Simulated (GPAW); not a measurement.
# Eigenchannels: one Ir atom in a Na chain

The transmission of one Ir atom in a Na chain is taken apart here into eigenchannels, independent ways through the junction (PBE in GPAW, DZP basis). They are numbered by size at each energy, so that one number can stand for different waves at different energies. The atoms stand where they were built, without relaxation. Spin–orbit coupling is left out. Both spins are treated alike.

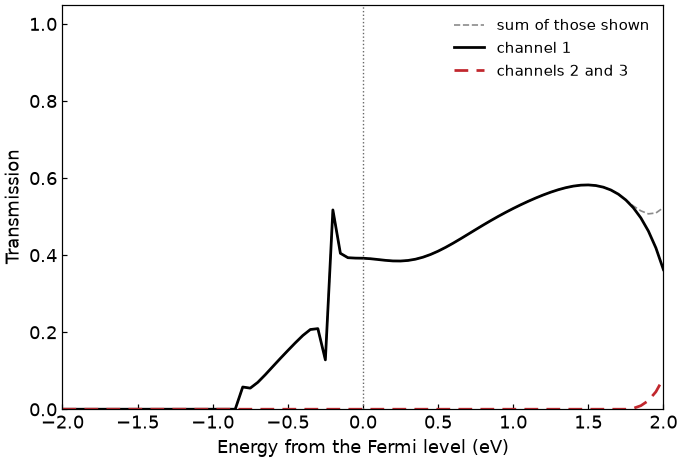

At the Fermi level channel 1, channel 2 and channel 3 pass 0.39, 0.00 and 0.00 of an electron wave for each spin; at low temperature practically all the current takes one of them. The leads are straight, evenly spaced chains, which a free chain of such atoms needn't be.

Unless a measurement is named, the values are calculated.

Cost of the run (GPAW, transmission, PBE, LCAO, Na12Ir, 13 atoms, k-mesh 1×1×2, basis dzp, transverse mesh 1×1): 100 s of wall time on 2 threads of Arm Neoverse V2, shared host.
